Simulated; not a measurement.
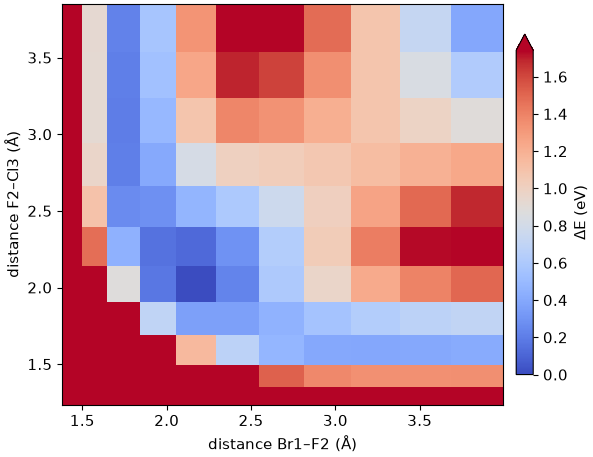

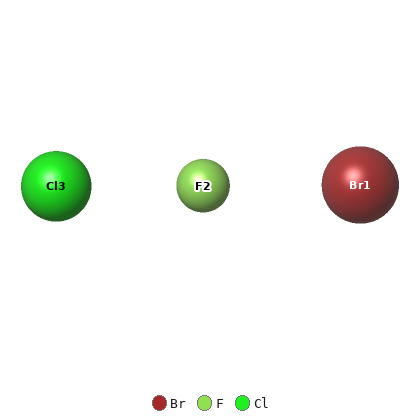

Energy landscape of the system Br⁻ + FCl. First axis: distance Br1–F2. Second axis: distance F2–Cl3. Nothing is relaxed (the angle Br1–F2–Cl3 is fixed at 180 degrees). The grid has 11 × 11 points. Points are written as (first, second). All energies are given in eV relative to the lowest grid point. Energies and slopes of some neighbouring points disagree (a jump in structure or state, or too coarse a mesh). The restricted reference is unstable at some or all points, so the energies there are unreliable. Computed with an electronic-structure code, RHF-MP2, frozen core/def2-TZVPD.

Drawn: one coloured cell a grid point, one colour for all values above the top of the scale. The second picture is the structure at the lowest point.

Describe this landscape.

Answer. The lowest grid point is at (2.169 Å, 2.025 Å). Some other grid points that lie below all their computed neighbours, which need not make them true minima: (1.736 Å, 3.092 Å) (0.20 eV higher); (3.236 Å, 1.592 Å) (0.39 eV higher). The energy also falls towards the edge at (3.840 Å, 3.696 Å) (0.39 eV above the lowest), where a further well may lie outside the range. The highest grid point, (1.440 Å, 1.296 Å), lies 17.19 eV above the lowest.

Grid values (eV):

```csv
"distance F2–Cl3 ↓, distance Br1–F2 →",1.440,1.560,1.736,1.942,2.169,2.415,2.675,2.950,3.236,3.533,3.840
3.696,2.66,0.93,0.22,0.57,1.33,1.91,1.85,1.48,1.09,0.72,0.39
3.389,2.64,0.92,0.21,0.54,1.25,1.69,1.61,1.35,1.08,0.84,0.61
3.092,2.64,0.92,0.20,0.49,1.08,1.38,1.34,1.20,1.09,0.99,0.89
2.806,2.69,0.96,0.20,0.40,0.82,1.00,1.03,1.07,1.13,1.20,1.24
2.531,2.86,1.10,0.26,0.28,0.47,0.59,0.77,1.01,1.26,1.49,1.68
2.271,3.31,1.47,0.45,0.15,0.12,0.29,0.63,1.04,1.42,1.73,1.97
2.025,4.32,2.30,0.88,0.17,0.00,0.22,0.60,0.96,1.23,1.40,1.50
1.798,6.26,3.83,1.79,0.70,0.36,0.36,0.45,0.55,0.63,0.68,0.71
1.592,9.27,6.24,3.63,2.06,1.16,0.68,0.47,0.40,0.39,0.40,0.41
1.416,13.21,9.80,6.55,4.15,2.66,1.87,1.52,1.38,1.34,1.34,1.35
1.296,17.19,13.50,9.64,6.74,4.98,4.07,3.66,3.50,3.46,3.47,3.48
```

Each point was launched as `dft run input.yaml --threads 1 --pin off --max-ram 2560MiB --backend cpu --events-out ev --progress --plain --runs-dir out`. The whole map (121 points run) took 30 min on 1 thread of Arm Neoverse V2 (shared host).
